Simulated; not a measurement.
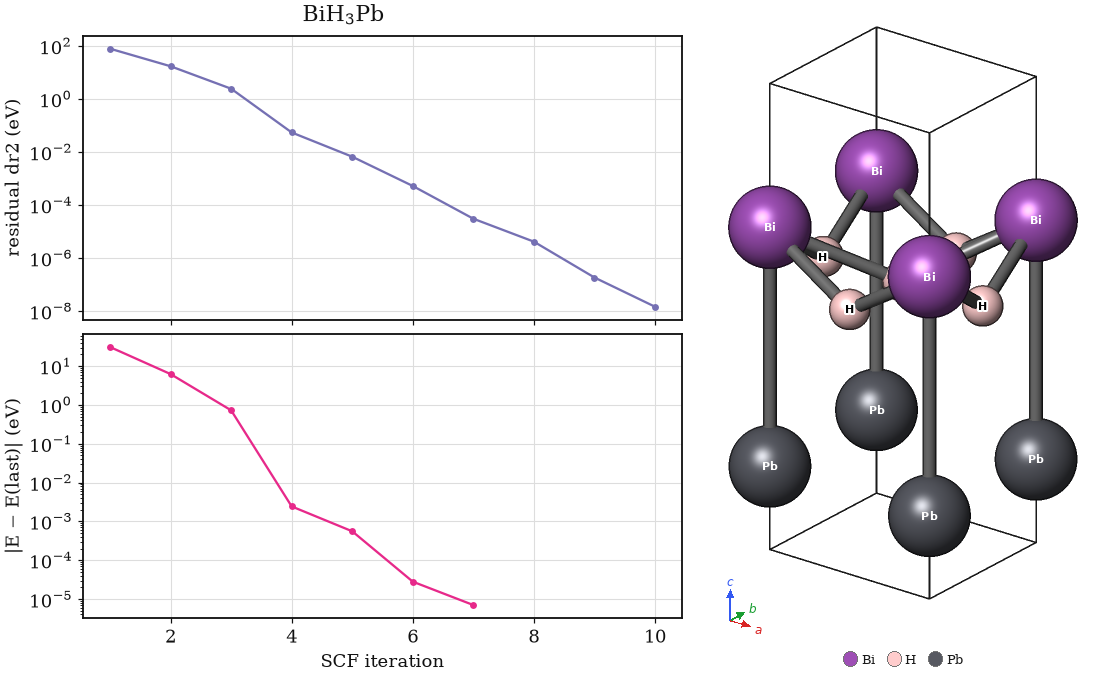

Beside the plot: the structure in its conventional cell.

The plot shows the SCF iterations of a calculation: density residual dr2, distance of the Harris–Foulkes energy from its last value. Energy differences below 3 × 10⁻⁶ eV aren't drawn. The starting density is a sum of atomic densities corrected by a trained network.

BiH3Pb (5 atoms in the cell, total charge −4), run with an electronic-structure code.

```
crystal:
  lattice:
    - [3.8781947573, 0.0, 0.0]
    - [-1.9390973786, 3.3586151807, 0.0]
    - [0.0, 0.0, 6.932476633]
  atoms:
    - { symbol: Bi, position: [0.0, 0.0, 0.6914598907] }
    - { symbol: H, position: [0.5, 0.5, 0.5681775174] }
    - { symbol: H, position: [0.5, 0.0, 0.5681775174] }
    - { symbol: H, position: [0.0, 0.5, 0.5681775174] }
    - { symbol: Pb, position: [0.0, 0.0, 0.1786732972] }
basis:
  ecutwfc: 420
kpoints:
  mp_grid: { grid: [12, 12, 6] }
hamiltonian:
  xc: pbe
scf:
  occupations: { method: gaussian, width: 0.1 }
  max_iter: 80
output:
  forces: true
  eigenvalues: true
  stress: true
total_charge: -4
```

Run as:
```bash
dft run input.yaml --threads 1 --pin off --max-ram 2560MiB --backend cpu --events-out ev --progress --plain --runs-dir out
```

How did this run end?

Answer. Converged, in 10 iterations. The residual falls at every step.

What is the residual at the start and at the end?

Answer. It starts near 80 and ends near 10⁻⁸ eV.

Is anything amiss with this input?

Answer. The input holds a fault (a charge that the system can't hold). The SCF closed all the same, which doesn't make the results meaningful for the real system.

Time and hardware: the run behind this (5 atoms in its input) took 33 s on one thread of Arm Neoverse N1, with a peak memory of 0.4 GiB. The host was shared, and the program was a development build.
